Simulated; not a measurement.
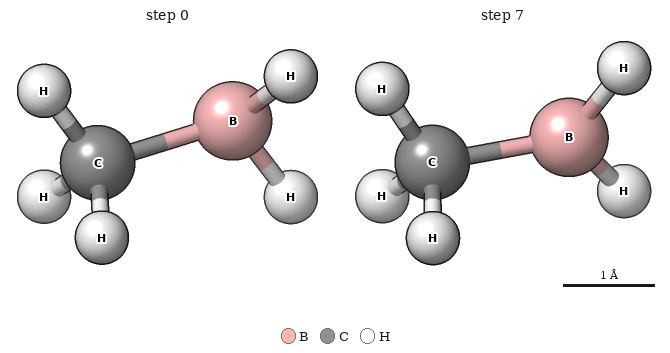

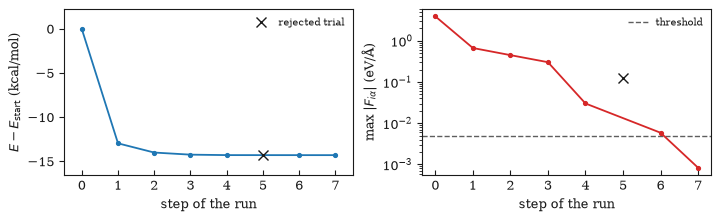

First and last geometry of a relaxation of CH$_{5}$B, with the history of the run. A ball-and-stick model, seen from a free direction.

Computed with RKS PBE0-D4/def2-TZVP. Settings: force threshold 0.005 eV/Å; at most 200 steps.

Question: Did the run converge, and what did it change?

Answer: It converged. The largest move after the best rigid fit is that of the B atom, 0.24 Å. Largest moves by element: B 0.24 Å, H 0.11 Å, C 0.01 Å. Some distances before and after: B–C 1.606 → 1.548 Å, B–H 1.218 → 1.199 Å, C–H 1.094 → 1.105 Å. Bond angles that change, for instance: B–C–H 110.0° → 103.4°, C–B–H 114.5° → 120.9°, H–B–H 111.9° → 118.1°. The energy falls by 14.3 kcal/mol in 6 accepted moves (7 points after the start). Largest force component: 3.9 eV/Å at the start, 0.00083 eV/Å at the end. The line search rejected the trial step at point 5 of the run, counted from 0. Cost: 7 s on 2 threads of Arm Neoverse V1, on a shared host.

```csv
step,"E − E(0), kcal/mol","largest force component, eV/Å",note
0,0.00,3.9416,
1,-12.95,0.6715,
2,-13.99,0.4509,
3,-14.23,0.3039,
4,-14.28,0.0303,
5,-14.26,0.1253,rejected
6,-14.28,0.0059,
7,-14.28,0.0008,
```
